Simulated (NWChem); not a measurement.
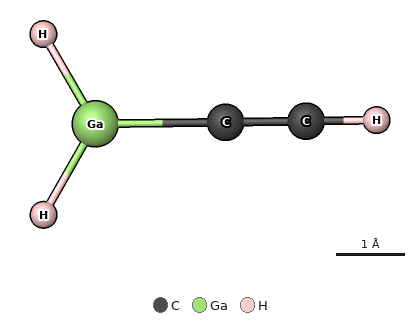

*The input geometry (ball-and-stick view, seen on its broad side). Sticks mark near contacts.*

Bond lengths as drawn: C–C 1.21 Å, C–Ga 1.95 Å, C–H 1.06 Å and Ga–H 1.56 Å.

C$_{2}$H$_{3}$Ga: single-point calculation

C$_{2}$H$_{3}$Ga, SMILES C#[C][GaH2], computed with CCSD(T)/def2-TZVP, RHF (NWChem 7.3.0).

The geometry comes from this level: GFN2-xTB.

## Output
```
Northwest Computational Chemistry Package (NWChem) 7.3.0
             --------------------------------------------------------

           Job information
           ---------------

    nwchem branch   = 7.3.0
    use scalapack   = T
    input           = c2h3ga.nw
    prefix          = c2h3ga.
    data base       = ./c2h3ga.db
    status          = startup
    nproc           =        1

           Memory information
           ------------------

    heap     =     72089600 doubles =      550.0 Mbytes
    stack    =     72089597 doubles =      550.0 Mbytes
    global   =    144179200 doubles =     1100.0 Mbytes (distinct from heap & stack)
    total    =    288358397 doubles =     2200.0 Mbytes
    verify   = yes
    hardfail = no

           Directory information
           ---------------------

  0 permanent = .
  0 scratch   = .

                                NWChem Input Module
                                -------------------

 Scaling coordinates for geometry "geometry" by  1.889725989
 (inverse scale =  0.529177249)

                             Geometry "geometry" -> ""
                             -------------------------

 Output coordinates in angstroms (scale by  1.889725989 to convert to a.u.)

  No.       Tag          Charge          X              Y              Z
 ---- ---------------- ---------- -------------- -------------- --------------
    1 C                    6.0000    -1.25637000    -1.35736000    -0.25533000
    2 C                    6.0000    -0.44250000    -0.47716000    -0.09221000
    3 Ga                  31.0000     0.87334000     0.94323000     0.17785000
    4 H                    1.0000    -1.96675000    -2.12555000    -0.39795000
    5 H                    1.0000     1.80213000     1.37339000    -1.00313000
    6 H                    1.0000     0.99017000     1.64344000     1.57079000

      Atomic Mass
      -----------

      C                 12.000000
      Ga                68.925700
      H                  1.007825

 Effective nuclear repulsion energy (a.u.)     130.4824779863

            Nuclear Dipole moment (a.u.)
            ----------------------------
        X                 Y               Z
 ---------------- ---------------- ----------------
    33.4592426894    36.1396678261     6.7988939562

            XYZ format geometry
            -------------------
     6
 geometry
 C                    -1.25637000    -1.35736000    -0.25533000
 C                    -0.44250000    -0.47716000    -0.09221000
 Ga                    0.87334000     0.94323000     0.17785000
 H                    -1.96675000    -2.12555000    -0.39795000
 H                     1.80213000     1.37339000    -1.00313000
 H                     0.99017000     1.64344000     1.57079000

 ==============================================================================
                                internuclear distances
 ------------------------------------------------------------------------------
       center one      |      center two      | atomic units |  angstroms
 ------------------------------------------------------------------------------
    2 C                |   1 C                |     2.28629  |     1.20985
    3 Ga               |   2 C                |     3.69434  |     1.95496
    4 H                |   1 C                |     1.99551  |     1.05598
    5 H                |   3 Ga               |     2.95330  |     1.56282
    6 H                |   3 Ga               |     2.95440  |     1.56340
 ------------------------------------------------------------------------------
                         number of included internuclear distances:          5
 ==============================================================================

 ==============================================================================
                                 internuclear angles
 ------------------------------------------------------------------------------
        center 1       |       center 2       |       center 3       |  degrees
 ------------------------------------------------------------------------------
    2 C                |   1 C                |   4 H                |   179.99
    1 C                |   2 C                |   3 Ga               |   179.80
    2 C                |   3 Ga               |   5 H                |   119.71
    2 C                |   3 Ga               |   6 H                |   119.92
    5 H                |   3 Ga               |   6 H                |   120.37
 ------------------------------------------------------------------------------
                            number of included internuclear angles:          5
 ==============================================================================

 Summary of "ao basis" -> "" (spherical)
 ------------------------------------------------------------------------------
       Tag                 Description            Shells   Functions and Types
 ---------------- ------------------------------  ------  ---------------------
 *                         def2-TZVP                  on all atoms

                      Basis "ao basis" -> "ao basis" (spherical)
                      -----
  [basis functions not shown]

 Summary of "ao basis" -> "ao basis" (spherical)
 ------------------------------------------------------------------------------
       Tag                 Description            Shells   Functions and Types
 ---------------- ------------------------------  ------  ---------------------
 C                         def2-TZVP                11       31   5s3p2d1f
 Ga                        def2-TZVP                16       48   6s5p4d1f
 H                         def2-TZVP                 4        6   3s1p

                                 NWChem SCF Module
                                 -----------------

  ao basis        = "ao basis"
  functions       =   128
  atoms           =     6
  closed shells   =    23
  open shells     =     0
  charge          =   0.00
  wavefunction    = RHF
  input vectors   = atomic
  output vectors  = ./c2h3ga.movecs
  use symmetry    = F
  symmetry adapt  = F

 Summary of "ao basis" -> "ao basis" (spherical)
 ------------------------------------------------------------------------------
       Tag                 Description            Shells   Functions and Types
 ---------------- ------------------------------  ------  ---------------------
 C                         def2-TZVP                11       31   5s3p2d1f
 Ga                        def2-TZVP                16       48   6s5p4d1f
 H                         def2-TZVP                 4        6   3s1p

 Forming initial guess at       0.1s

      Superposition of Atomic Density Guess
      -------------------------------------

 Sum of atomic energies:       -2000.06676829

      Non-variational initial energy
      ------------------------------

 Total energy =   -2001.105898
 1-e energy   =   -3046.433497
 2-e energy   =     914.845121
 HOMO         =      -0.334212
 LUMO         =      -0.039044

 Starting SCF solution at       2.6s

 ----------------------------------------------
         Quadratically convergent ROHF

 Convergence threshold     :          1.000E-08
 Maximum no. of iterations :           80
 Final Fock-matrix accuracy:          1.000E-10
 ----------------------------------------------

              iter       energy          gnorm     gmax       time
             ----- ------------------- --------- --------- --------
                 1    -2000.6411329605  7.08D-01  1.57D-01      8.7
                 2    -2000.6802463949  3.16D-01  5.77D-02     14.0
                 3    -2000.6862069913  2.76D-02  5.84D-03     28.0
                 4    -2000.6862852310  5.10D-04  2.23D-04     47.5
                 5    -2000.6862853008  1.25D-07  3.54D-08     81.5
                 6    -2000.6862853008  7.97D-10  1.78D-10     99.2

       Final RHF  results
       ------------------

         Total SCF energy =  -2000.686285300780
      One-electron energy =  -3048.225510434666
      Two-electron energy =    917.056747147559
 Nuclear repulsion energy =    130.482477986327

        Time for solution =     96.6s

             Final eigenvalues
             -----------------

              1
    1 -378.8280
    2  -48.1805
    3  -42.5102
    4  -42.5064
    5  -42.5064
    6  -11.2333
    7  -11.2170
    8   -6.4082
    9   -4.5052
   10   -4.4981
   11   -4.4978
   12   -1.2178
   13   -1.2132
   14   -1.2119
   15   -1.2075
   16   -1.2066
   17   -1.0134
   18   -0.7369
   19   -0.6299
   20   -0.4910
   21   -0.4460
   22   -0.4000
   23   -0.3906
   24    0.0319
   25    0.1314
   26    0.1486
   27    0.1604
   28    0.1759
   29    0.1812
   30    0.2110
   31    0.2260
   32    0.2667
   33    0.2733

 center of mass
 --------------
 x =   0.80043023 y =   0.86455072 z =   0.16266148

 moments of inertia (a.u.)
 ------------------
         290.223407961144        -248.297350032875         -43.142110268152
        -248.297350032875         252.908943099610         -51.911224746676
         -43.142110268152         -51.911224746676         500.179273348866

  Mulliken analysis of the total density
  --------------------------------------

    Atom       Charge   Shell Charges
 -----------   ------   -------------------------------------------------------
    1 C    6     6.29   0.86  1.12  0.53  0.50  0.21  1.21  1.31  0.53  0.02 -0.00  0.01
    2 C    6     6.26   0.86  1.12  0.50  0.91 -0.04  1.18  1.14  0.53  0.02  0.05  0.01
    3 Ga  31    30.41   2.00  2.00  1.17  0.80  0.70  0.36  5.98  4.46  1.55  0.97  0.27  8.88  1.14  0.03  0.09  0.02
    4 H    1     0.81   0.26  0.46  0.06  0.02
    5 H    1     1.12   0.22  0.55  0.33  0.01
    6 H    1     1.12   0.22  0.55  0.33  0.01

       Multipole analysis of the density wrt the origin
       ------------------------------------------------

     L   x y z        total         open         nuclear
     -   - - -        -----         ----         -------
     0   0 0 0     -0.000000      0.000000     46.000000

     1   1 0 0     -0.048392      0.000000     33.459243
     1   0 1 0     -0.053705      0.000000     36.139668
     1   0 0 1     -0.006238      0.000000      6.798894

     2   2 0 0    -20.530958      0.000000    151.364029
     2   1 1 0      0.645261      0.000000    161.834389
     2   1 0 1      1.363513      0.000000     26.835930
     2   0 2 0    -20.089683      0.000000    175.360230
     2   0 1 1     -0.317729      0.000000     34.258906
     2   0 0 2    -24.601999      0.000000     18.050805

                   Four-Index Transformation
                   -------------------------
          Number of basis functions:            128
          Number of shells:                      50
          Number of occupied orbitals:           23
          Number of occ. correlated orbitals:    12
          Block length:                          16
          Superscript MO index range:     12 -   23
          Subscript MO index range:       12 -  128
          MO coefficients read from:  ./c2h3ga.movecs
          Number of operator matrices in core:  156
          Half-transformed integrals produced

     Pass:    1     Index range:   12  -   23     Time:     16.83
 ------------------------------------------
 MP2 Energy (coupled cluster initial guess)
 ------------------------------------------
 Reference energy:          -2000.686285300779900
 MP2 Corr. energy:             -0.519807480807170
 Total MP2 energy:          -2001.206092781587131

 ****************************************************************************
              the segmented parallel ccsd program:    1 nodes
 ****************************************************************************

 level of theory    ccsd(t)
 number of core        11
 number of occupied    12
 number of virtual    105
 number of deleted      0
 total functions      128
 number of shells      50
 basis label          566

   ***** ccsd parameters *****
   iprt   =     0
   convi  =  0.100E-05
   maxit  =    60
   mxvec  =     5
 memory            144150772
  Using  1 OpenMP thread(s) in CCSD
  Failed reading restart vector from ./c2h3ga.t2
  Using MP2 initial guess vector

 iter     correlation     delta       rms       T2     Non-T2      Main
             energy      energy      error      ampl     ampl      Block
                                                time     time      time
   1     -0.5096636265 -5.097D-01  5.421D-02    46.82     0.01    45.04
   2     -0.5319499108 -2.229D-02  1.141D-01    39.45     0.02    38.44
   3     -0.5309387375  1.011D-03  7.670D-03    37.65     0.02    36.50
   4     -0.5336810094 -2.742D-03  1.999D-03    36.42     0.04    35.32
   5     -0.5338693603 -1.884D-04  4.203D-04    39.14     0.02    37.76
   6     -0.5338799137 -1.055D-05  5.133D-04    39.58     0.03    38.52
   7     -0.5338777645  2.149D-06  9.793D-05    39.60     0.01    38.59
   8     -0.5338761163  1.648D-06  1.184D-04    38.53     0.03    37.58
   9     -0.5338775620 -1.446D-06  1.605D-05    38.00     0.03    36.98
  10     -0.5338783324 -7.705D-07  7.720D-06    40.56     0.06    39.33
  11     -0.5338789134 -5.810D-07  1.790D-06    40.38     0.03    39.28
  12     -0.5338789653 -5.190D-08  1.264D-06    37.12     0.03    36.01
  13     -0.5338790262 -6.089D-08  2.638D-07    45.08     0.03    43.99
                  *************converged*************

 -----------
 CCSD Energy
 -----------
 Reference energy:           -2000.686285300779900
 CCSD corr. energy:             -0.533879026213719
 Total CCSD energy:          -2001.220164326993654

 --------------------------------
 Spin Component Scaled (SCS) CCSD
 --------------------------------
 Same spin contribution:                 -0.120616250630817
 Same spin scaling factor:                1.130000000000000
 Opposite spin contribution:             -0.413262775582903
 Opposite spin scaling fact.:             1.270000000000000
 SCS-CCSD correlation energy:            -0.661140088203109
 Total SCS-CCSD energy:               -2001.347425388983083
 memory            144150772

*********triples calculation*********

nkpass=    1; nvpass=    1; memdrv=         641760; memtrn=        3987373; memavail=      144149500
 memory available/node                      144149500
 total number of virtual orbitals       105
 number of virtuals per integral pass   105
 number of integral evaluations           1
 number of occupied per triples pass     12
 number of triples passes                 1

 commencing integral evaluation        1 at         535.74
  symmetry use  F
 commencing triples evaluation - blocking       1
 Time for integral evaluation pass     1       37.90
 Time for triples evaluation pass      1       89.92

 pseudo-e(mp4)  -0.27984462110223E-01
 pseudo-e(mp5)   0.21251206649496E-02
        e(t)    -0.25859341445273E-01

 --------------
 CCSD(T) Energy
 --------------
 Reference energy:                   -2000.686285300779900

 CCSD corr. energy:                     -0.533879026213719
 T(CCSD) corr. energy:                  -0.027984462110223
 Total CCSD+T(CCSD) energy:          -2001.248148789103880

 CCSD corr. energy:                     -0.533879026213719
 (T) corr. energy:                      -0.025859341445273
 Total CCSD(T) energy:               -2001.246023668438966

 routine      calls  cpu(0)   cpu-min  cpu-ave  cpu-max   i/o
 aoccsd          1     0.06     0.06     0.06     0.06    0.00
 iterdrv         1     0.09     0.09     0.09     0.09    0.00
 pampt          13     0.58     0.58     0.58     0.58    0.00
 t2pm           13     1.41     1.41     1.41     1.41    0.00
 sxy            13     3.22     3.22     3.22     3.22    0.00
 ints     20215273   379.80   379.80   379.80   379.80    0.00
 t2eri       16575   102.58   102.58   102.58   102.58    0.00
 idx2        16575    13.09    13.09    13.09    13.09    0.00
 idx34          13     0.71     0.71     0.71     0.71    0.00
 ht2pm          13     1.46     1.46     1.46     1.46    0.00
 itm            13    11.53    11.53    11.53    11.53    0.00
 pdiis          13     0.33     0.33     0.33     0.33    0.00
 triples         1     0.00     0.00     0.00     0.00    0.00
 rdtrpo          1     0.06     0.06     0.06     0.06    0.00
 trpmos          1    37.90    37.90    37.90    37.90    0.00
 trpdrv          1     5.41     5.41     5.41     5.41    0.00
 dovvv      196560    57.89    57.89    57.89    57.89    0.00
 doooo      196560     9.55     9.55     9.55     9.55    0.00
 tengy      181440    16.89    16.89    16.89    16.89    0.00
 Total               642.57   642.57   642.57   642.57    0.00

 Task  times  cpu:      762.8s     wall:      762.8s
 Total times  cpu:      762.9s     wall:      762.9s
```

This output came from the following input.

## Input
```
start c2h3ga
memory 2200 mb
charge 0
geometry units angstrom noautosym nocenter noautoz
 C       -1.256370      -1.357360      -0.255330
 C       -0.442500      -0.477160      -0.092210
 Ga       0.873340       0.943230       0.177850
 H       -1.966750      -2.125550      -0.397950
 H        1.802130       1.373390      -1.003130
 H        0.990170       1.643440       1.570790
end
basis "ao basis" spherical bse
 * library def2-TZVP
end
scf
 thresh 1e-08
 maxiter 80
 noprint "final vectors analysis"
end
ccsd
 freeze core 11
 maxiter 60
end
task ccsd(t) energy
```

Command:
```bash
nwchem c2h3ga.nw > c2h3ga.out
```

## Key numbers

```json
{"quantity": "outcome", "value": "converged"}
{"quantity": "total energy", "value": "−2001.246024 hartree"}
{"quantity": "SCF energy", "value": "−2000.686285 hartree"}
{"quantity": "MP2 energy", "value": "−2001.206093 hartree"}
{"quantity": "CCSD energy", "value": "−2001.220164 hartree"}
{"quantity": "correlation energy", "value": "−0.559738 hartree"}
{"quantity": "(T) correction", "value": "−0.025859 hartree"}
{"quantity": "basis functions", "value": "128"}
{"quantity": "hardware", "value": "1 thread of Intel Xeon @ 2.90GHz (Ice Lake), 64 GiB of memory available, shared host"}
{"quantity": "wall time", "value": "13 min"}
{"quantity": "peak memory", "value": "0.56 GiB"}
```
